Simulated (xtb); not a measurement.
# C2H6F2Si (SMILES CC[SiH](F)F), step by step, part 2 of 2

xtb 6.7.1 later snapshot. The steps go on from the part before.

## Step 4: The doublet cation: an optimisation with harmonic vibrations at GFN1-xTB (ALPB acetone) (run 3)

Contents of input.inp:

```
$chrg 1
$spin 1
$end
```

Contents of coord:

```
$coord
     -1.662033023870      1.491768700041     -1.555433573179  c
     -0.595301523780     -1.069622781061     -0.636157402594  c
      1.964067950369     -0.824865453399      1.880390877570  si
      4.255398671000      0.827718939847      0.851737358891  f
      0.897771087287      0.643867485182      4.278169870802  f
     -3.129499845948      1.165431895579     -2.964980289538  h
     -2.489279532186      2.554399494440      0.005744767419  h
     -0.183208947782      2.644066999054     -2.412859007706  h
      0.097358689941     -2.094553539274     -2.303595043180  h
     -2.194671229357     -2.204460010682      0.045258940685  h
      3.039397704326     -3.133732832467      2.811723500831  h
$end
```

On the command line:

```console
$ xtb coord --ohess tight --alpb acetone -I input.inp --gfn 1 > out.txt
```

The log of the run, shortened:

```text
* xtb version 6.7.1
[...]
      * Solvation model:               ALPB
        Solvent                        acetone
[...]
        Solvent mass                       5.8080E+01 g/mol
[...]
          :  # basis functions                  38          :
[...]
          :  # electrons                        31          :
[...]
          :  Hamiltonian                  GFN1-xTB          :
[...]
          :  net charge                          1          :
          :  unpaired electrons                  1          :
[...]
   *** convergence criteria satisfied after 12 iterations ***
[...]
   *** GEOMETRY OPTIMIZATION CONVERGED AFTER 9 ITERATIONS ***
[...]
   *** convergence criteria satisfied after 3 iterations ***
[...]
         ::                     SUMMARY                     ::
         :::::::::::::::::::::::::::::::::::::::::::::::::::::
         :: total energy             -19.305604328418 Eh    ::
         :: w/o Gsasa/hb/shift       -19.300810880813 Eh    ::
         :: gradient norm              0.000177677904 Eh/a0 ::
         :: HOMO-LUMO gap              7.072628234619 eV    ::
         ::.................................................::
         :: SCC energy               -19.447786410689 Eh    ::
         :: -> electrostatic           0.112029959803 Eh    ::
         :: -> Gsolv                  -0.076919603196 Eh    ::
         ::    -> Gelec               -0.072126155591 Eh    ::
         ::    -> Gsasa               -0.014105821580 Eh    ::
         ::    -> Ghb                 -0.003982576702 Eh    ::
         ::    -> Gshift               0.013294950677 Eh    ::
         :: repulsion energy           0.145395325361 Eh    ::
         :: dispersion energy         -0.003213243090 Eh    ::
         :: halogen bond corr.         0.000000000000 Eh    ::
[...]
        16        1.0000           -0.4955291             -13.4840 (HOMO)
        17                         -0.2356147              -6.4114 (LUMO)
[...]
          | TOTAL ENERGY              -19.305604333674 Eh   |
          | TOTAL ENTHALPY            -19.222597730027 Eh   |
          | TOTAL FREE ENERGY         -19.262691265205 Eh   |
          | GRADIENT NORM               0.000177671352 Eh/α |
[...]
```

Standard error:

```text
normal termination of xtb
```

It also wrote vibspectrum:

```text
$vibrational spectrum
#  mode     symmetry     wave number   IR intensity    selection rules
#                         cm**(-1)      (km*mol⁻¹)        IR
     1                      -0.00         0.00000          -
     2                      -0.00         0.00000          -
     3                      -0.00         0.00000          -
     4                       0.00         0.00000          -
     5                       0.00         0.00000          -
     6                       0.00         0.00000          -
     7        a             67.37         0.07033         YES
     8        a            138.04        14.26738         YES
     9        a            148.04         1.72616         YES
    10        a            191.06        10.80611         YES
    11        a            230.63        37.25054         YES
    12        a            272.87        63.07880         YES
    13        a            471.26        46.59047         YES
    14        a            578.03        11.77706         YES
    15        a            612.24        83.91726         YES
    16        a            625.35        22.58582         YES
    17        a            818.23       197.21456         YES
    18        a            831.94        19.13909         YES
    19        a            844.20        18.31221         YES
    20        a            911.02       261.22933         YES
    21        a           1048.87        61.02840         YES
    22        a           1092.94        35.42345         YES
    23        a           1162.63         4.96139         YES
    24        a           1276.61       246.10962         YES
    25        a           1316.57        55.18196         YES
    26        a           1340.14        29.94492         YES
    27        a           1401.94        21.10079         YES
    28        a           2294.41         7.87155         YES
    29        a           2914.40       127.37434         YES
    30        a           2967.00        23.30316         YES
    31        a           3015.55         1.23491         YES
    32        a           3037.53         2.20589         YES
    33        a           3084.12         0.61017         YES
$end
```

Wall time 0.43 s (1 thread of Arm Neoverse V2, shared host).

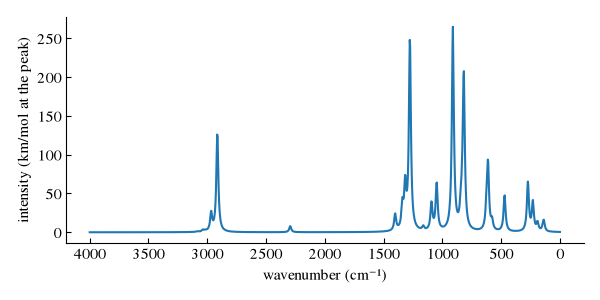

Harmonic infrared spectrum, unscaled, lines broadened by 10 cm⁻¹.

## Step 5: A single-point energy at GFN1-xTB (ALPB acetone) (run 4)

Contents of xcontrol:

```
$chrg 0
$spin 0
$end
```

Contents of struc.tmol:

```
$coord
     -1.573574943976      1.485570398352     -1.481261822788  c
     -0.697006583807     -1.086309062741     -0.732136592464  c
      1.997119260288     -0.740016750403      1.921152270078  si
      4.150178720381      0.901229286095      0.728753982701  f
      0.754170799077      0.674707815536      4.202902079258  f
     -3.065513719368      1.168153101199     -2.894531299612  h
     -2.443756029844      2.533158972800      0.063324722436  h
     -0.112816649640      2.607897641029     -2.400008870058  h
      0.248971416919     -2.130704000038     -2.242235635913  h
     -2.138073931924     -2.227703642015      0.209778497095  h
      2.880301661893     -3.185964862552      2.624262669268  h
$end
```

On the command line:

```console
$ xtb struc.tmol --sp -I xcontrol --alpb acetone --gfn 1 -P 1 | tee struc.out
```

The log of the run, shortened:

```text
* xtb version 6.7.1
[...]
      * Solvation model:               ALPB
        Solvent                        acetone
[...]
        Solvent mass                       5.8080E+01 g/mol
[...]
          :  # basis functions                  38          :
[...]
          :  # electrons                        32          :
[...]
          :  Hamiltonian                  GFN1-xTB          :
[...]
          :  net charge                          0          :
          :  unpaired electrons                  0          :
[...]
   *** convergence criteria satisfied after 10 iterations ***
[...]
         ::                     SUMMARY                     ::
         :::::::::::::::::::::::::::::::::::::::::::::::::::::
         :: total energy             -19.759448142546 Eh    ::
         :: w/o Gsasa/hb/shift       -19.757818794676 Eh    ::
         :: gradient norm              0.095114083077 Eh/a0 ::
         :: HOMO-LUMO gap              6.872788702030 eV    ::
         ::.................................................::
         :: SCC energy               -19.901630524029 Eh    ::
         :: -> electrostatic           0.023204177159 Eh    ::
         :: -> Gsolv                  -0.003642011617 Eh    ::
         ::    -> Gelec               -0.002012663747 Eh    ::
         ::    -> Gsasa               -0.014105813778 Eh    ::
         ::    -> Ghb                 -0.000818484769 Eh    ::
         ::    -> Gshift               0.013294950677 Eh    ::
         :: repulsion energy           0.145395624978 Eh    ::
         :: dispersion energy         -0.003213243495 Eh    ::
         :: halogen bond corr.         0.000000000000 Eh    ::
[...]
        16        2.0000           -0.4121232             -11.2144 (HOMO)
        17                         -0.1595528              -4.3417 (LUMO)
[...]
          | TOTAL ENERGY              -19.759448142546 Eh   |
          | GRADIENT NORM               0.095114083077 Eh/α |
          | HOMO-LUMO GAP               6.872788702030 eV   |
           -------------------------------------------------
[...]
```

Standard error:

```text
normal termination of xtb
```

Run time: 0.021 s. Hardware: 1 thread of Arm Neoverse V2, shared host.

## Step 6: Ionisation and attachment energies at GFN1-xTB (ALPB acetone) (run 5)

Contents of struc.tmol:

```
$coord
     -1.662033023870      1.491768700041     -1.555433573179  c
     -0.595301523780     -1.069622781061     -0.636157402594  c
      1.964067950369     -0.824865453399      1.880390877570  si
      4.255398671000      0.827718939847      0.851737358891  f
      0.897771087287      0.643867485182      4.278169870802  f
     -3.129499845948      1.165431895579     -2.964980289538  h
     -2.489279532186      2.554399494440      0.005744767419  h
     -0.183208947782      2.644066999054     -2.412859007706  h
      0.097358689941     -2.094553539274     -2.303595043180  h
     -2.194671229357     -2.204460010682      0.045258940685  h
      3.039397704326     -3.133732832467      2.811723500831  h
$end
```

On the command line:

```console
$ xtb struc.tmol --vipea --alpb acetone -u 0 --parallel 1 > out.txt
```

The log of the run, shortened:

```text
* xtb version 6.7.1
[...]
      * Solvation model:               ALPB
        Solvent                        acetone
[...]
        Solvent mass                       5.8080E+01 g/mol
[...]
          :  # basis functions                  38          :
[...]
          :  # electrons                        32          :
[...]
          :  Hamiltonian                  GFN1-xTB          :
[...]
          :  net charge                          0          :
          :  unpaired electrons                  0          :
[...]
   *** convergence criteria satisfied after 10 iterations ***
[...]
         ::                     SUMMARY                     ::
         :::::::::::::::::::::::::::::::::::::::::::::::::::::
         :: total energy             -19.772419351002 Eh    ::
         :: w/o Gsasa/hb/shift       -19.770482604455 Eh    ::
         :: gradient norm              0.000285426976 Eh/a0 ::
         :: HOMO-LUMO gap              7.431809747682 eV    ::
         ::.................................................::
         :: SCC energy               -19.907937675657 Eh    ::
         :: -> electrostatic           0.026707315375 Eh    ::
         :: -> Gsolv                  -0.004656605541 Eh    ::
         ::    -> Gelec               -0.002719858994 Eh    ::
         ::    -> Gsasa               -0.014358653158 Eh    ::
         ::    -> Ghb                 -0.000873044067 Eh    ::
         ::    -> Gshift               0.013294950677 Eh    ::
         :: repulsion energy           0.138697132713 Eh    ::
         :: dispersion energy         -0.003178808058 Eh    ::
         :: halogen bond corr.         0.000000000000 Eh    ::
[...]
        17        0.9999           -0.0861647              -2.3447 (HOMO)
        18        0.0001           -0.0682756              -1.8579 (LUMO)
[...]
          | TOTAL ENERGY              -19.895640636593 Eh   |
          | GRADIENT NORM               0.080236729709 Eh/α |
          | HOMO-LUMO GAP               0.486787786477 eV   |
           -------------------------------------------------
[...]
```

Standard error:

```text
normal termination of xtb
```

It took 0.033 s on 1 thread of Arm Neoverse V2, shared host.

## Step 7: Results

The summary covers parts 1 to 2.

| quantity | value |
| --- | --- |
| run 1, GFN1-xTB: total energy at the end | -19.77242 Eh |
| run 1, GFN1-xTB: dipole moment | 2.44 D |
| run 1, GFN1-xTB: HOMO energy | -11.89 eV |
| run 1, GFN1-xTB: LUMO energy | -4.46 eV |
| run 1, GFN1-xTB: HOMO–LUMO gap | 7.43 eV |
| run 1, GFN1-xTB: dispersion energy | -8.35 kJ/mol |
| run 1, GFN1-xTB: solvent term in the energy | -12.2 kJ/mol |
| run 1, GFN1-xTB: lowest harmonic wavenumber | 48 cm⁻¹ |
| run 1, GFN1-xTB: highest harmonic wavenumber | 3068 cm⁻¹ |
| run 1, GFN1-xTB: zero-point energy | 203.3 kJ/mol |
| doublet cation, run 2: total energy | -19.29625 Eh |
| doublet cation, run 2: HOMO energy (partly filled) | -14.01 eV |
| doublet cation, run 2: LUMO energy | -6.53 eV |
| doublet cation, run 2: dispersion energy | -8.35 kJ/mol |
| doublet cation, run 2: solvent term in the energy | -205.4 kJ/mol |
| doublet cation, run 3: total energy at the end | -19.30560 Eh |
| doublet cation, run 3: HOMO energy (partly filled) | -13.48 eV |
| doublet cation, run 3: LUMO energy | -6.41 eV |
| doublet cation, run 3: dispersion energy | -8.44 kJ/mol |
| doublet cation, run 3: solvent term in the energy | -202.0 kJ/mol |
| doublet cation, run 3: lowest harmonic wavenumber | 67 cm⁻¹ |
| doublet cation, run 3: highest harmonic wavenumber | 3084 cm⁻¹ |
| doublet cation, run 3: zero-point energy | 195.5 kJ/mol |
| run 4, GFN1-xTB: total energy | -19.75945 Eh |
| run 4, GFN1-xTB: dipole moment | 1.36 D |
| run 4, GFN1-xTB: HOMO energy | -11.21 eV |
| adiabatic ionisation energy (to the doublet cation, no zero-point term) | 12.703 eV |

No empirical shift is applied, and without it xTB methods put this difference several eV too high. The adiabatic ionisation energy (to the doublet cation, no zero-point term) is 12.70 eV (1226 kJ/mol). All 27 modes (run 1, GFN1-xTB) are real, so the shape is a minimum at this level. Mulliken charges (run 1, GFN1-xTB) run from -0.24 on F5 to +0.50 on Si3. All 27 modes (doublet cation, run 3) are real, so the shape is a minimum at this level.
